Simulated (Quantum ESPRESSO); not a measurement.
# Band gap under strain: honeycomb SiC monolayer

Runs of a honeycomb SiC monolayer, by PBEsol in Quantum ESPRESSO; each point is a run of its own.

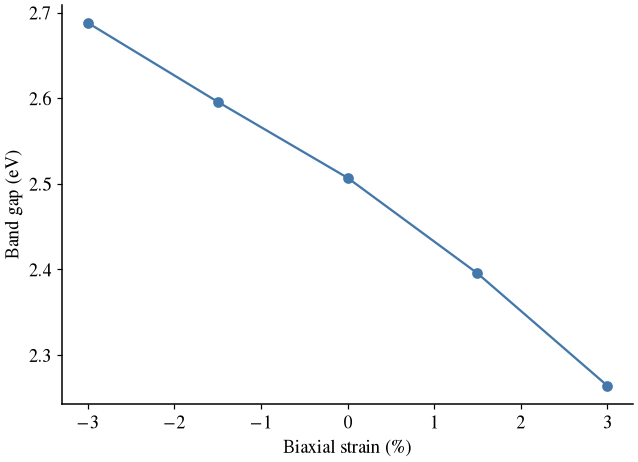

The gap is 2.51 eV in the starting cell, from which the strain counts, 2.69 eV at −3 % and 2.26 eV at +3 %. The gaps are taken between the mesh's k-points, so a finer mesh can make them a little smaller.

Values given without a source come from calculations.

Cost of the run (Quantum ESPRESSO, whole script of 5 runs, PBEsol, SiC, k-mesh 12×12×1, cutoff 40 Ry): 54 s of wall time on 2 MPI ranks of Intel Xeon 6975P-C (Granite Rapids), shared host.

[This study's Quantum ESPRESSO runs used version 7.5.]
